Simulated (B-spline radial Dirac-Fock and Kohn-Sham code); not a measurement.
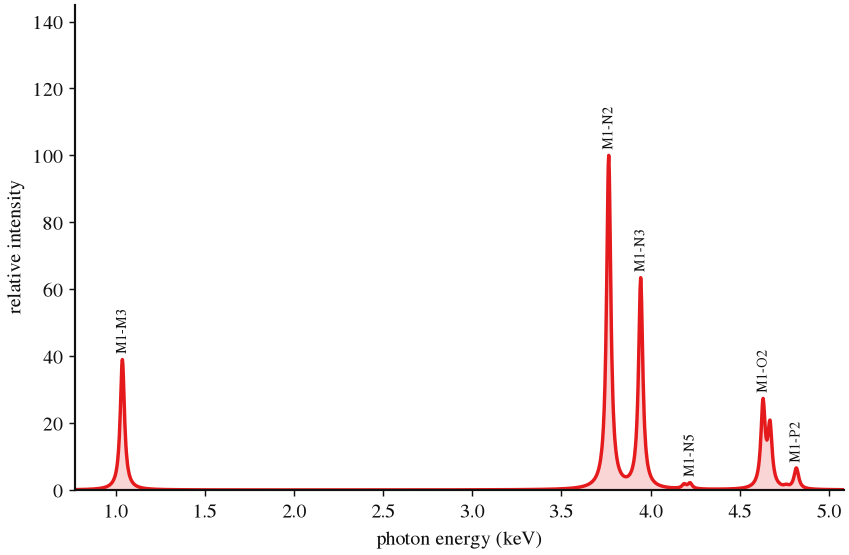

X-ray emission lines that fill an M1 (3s) hole, broadened by a Lorentzian of 29 eV full width. Multiplet splitting by the open shell is left out. Species: radium in charge state +3 (Ra³⁺), configuration [Xe] 4f14 5d10 6s2 6p5. Method: independent-particle rates on relativistic LDA orbitals of the hole state (multipoles to L = 3), energies from Dirac–Fock ΔSCF (computed with a radial B-spline solver). Widths ruled by Coster–Kronig decay come out up to twice the measured ones in this model.

> What are the natural width, lifetime and fluorescence yield of the M1 hole?

Width 19.0 eV, lifetime 0.0346 fs, fluorescence yield 0.00457.

> What multipole carries the M1-N5 line?

E2; it is forbidden as an electric dipole and holds 0.67 % of the emission.
